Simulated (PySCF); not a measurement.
C4H9NOSi2

The calculation's input:

```
{"job": {"kind": "nmr", "xc": "PBE0", "basis": "pcSseg-1"}, "charge": 0, "multiplicity": 1}
N      0.140203     1.118446     2.388575
C      0.001708     0.065924     1.713772
C      0.035993    -0.089549     0.240967
Si     1.894809    -0.123517    -0.255717
C     -0.576054    -1.362934    -0.253654
C     -1.463748    -1.218810    -1.224843
O     -1.743584     0.051462    -1.654158
Si    -0.976585     1.201850    -0.761151
H      0.275462     1.961780     1.830641
H     -0.145219    -0.845385     2.289894
H      2.526431    -1.267282     0.403021
H      1.983623    -0.268558    -1.707671
H      2.512985     1.126077     0.186036
H     -0.298986    -2.318247     0.157084
H     -2.012241    -1.990263    -1.739315
H     -1.948269     1.928158     0.051421
H     -0.213526     2.042876    -1.674811
```

Launched as:

```sh
OMP_NUM_THREADS=1 python probes_run.py task.json out
```

Geometry: GFN2-xTB.

The calculation used PySCF, PBE0/pcSseg-1, SCF density, gas phase, non-relativistic.

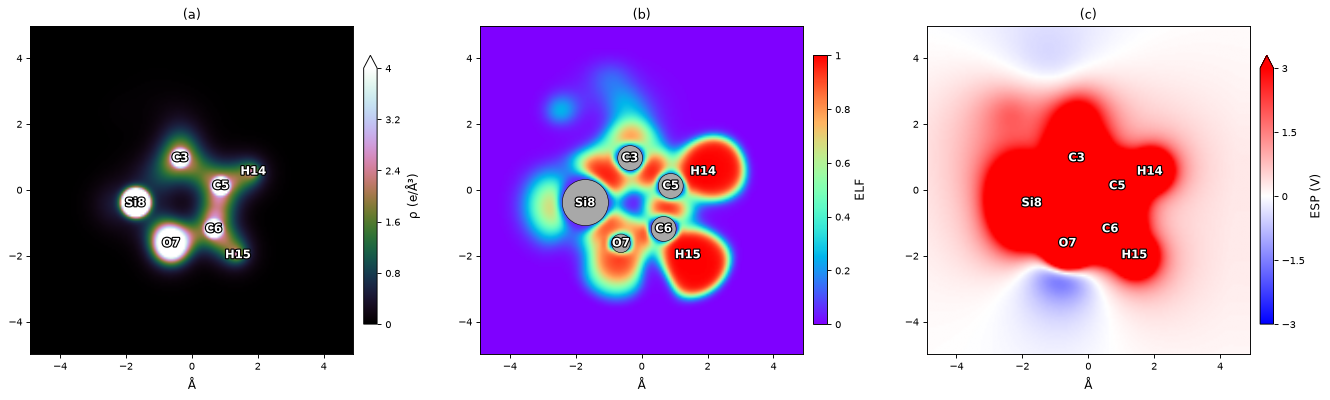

Figure 1. (a) electron density; (b) electron localisation function; (c) electrostatic potential on the plane of atoms C5, C6 and O7. Grey discs cover the atomic cores in the ELF map.

Q: Interpret the plot.

A: Atoms in the plane: C, O, Si and H. C–C (1.32 Å): the density is about 2.4 e/Å³ at the midpoint; the ELF peaks at about 0.90 between the atoms: a short, multiple covalent bond. C–O (1.37 Å): the density is about 2.2 e/Å³ at the midpoint, with its minimum of 1.9 e/Å³ about 0.5 Å from C; the ELF peaks at about 0.90 between the atoms, as expected for a polar covalent bond. Si–O (1.65 Å): the density is about 1.2 e/Å³ at the midpoint; the ELF peaks at about 0.85 between the atoms (a polar covalent bond). C–Si (1.92 Å): ρ is about 0.87 e/Å³ halfway; the ELF peaks at about 0.95 between the atoms: a shared electron pair. C–C (1.50 Å): the density is about 1.7 e/Å³ at the midpoint; the ELF peaks at about 0.95 between the atoms, as expected for a covalent bond. The ELF also peaks beside O7, away from the bonds: lone-pair regions. In this plane, outside the dense part of the molecule, the potential is most negative (−1.5 V) near O7.

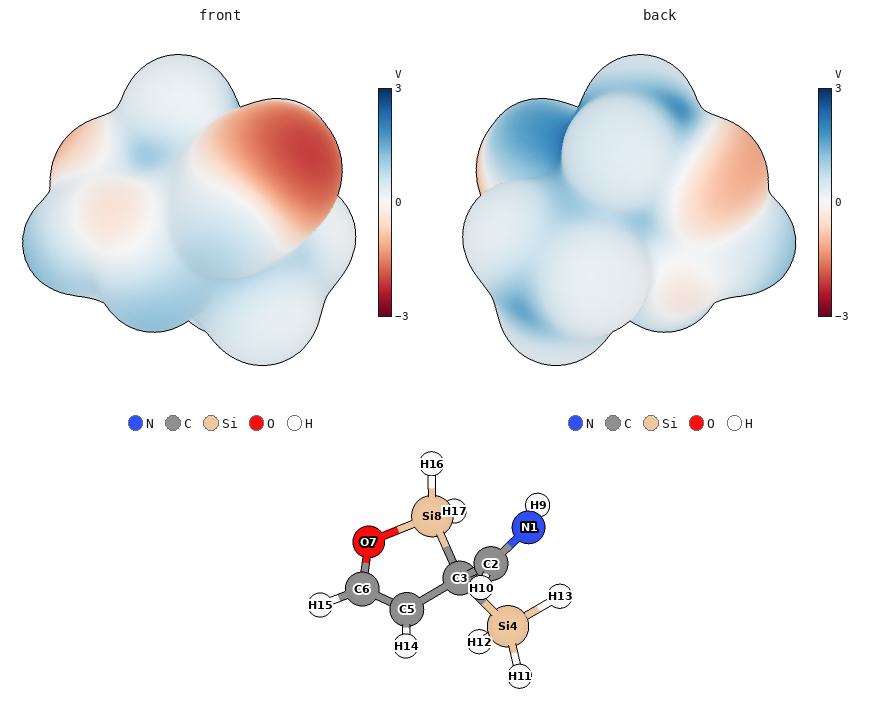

Figure 2. The electrostatic potential painted on the density surface at 0.002 e/bohr³, seen from the front and from behind; red is negative and blue positive. The bare structure is drawn below in the same view.

Q: Which sites attract a positive test charge, and which a negative one?

A: A positive charge is drawn to the negative regions and a negative charge to the positive ones. The most negative region (about −2.0 V, or −46 kcal/mol for a unit charge) lies over N1, the most positive (about +2.2 V, or +51 kcal/mol for a unit charge) over Si8. N1 is a likely acceptor of a hydrogen bond.

The PBE0/pcSseg-1 NMR shielding run behind this (17 atoms in its input) needed 39 s (wall time) on one thread of Arm Neoverse V1, with a peak memory of 0.88 GiB. The host was shared with other jobs.
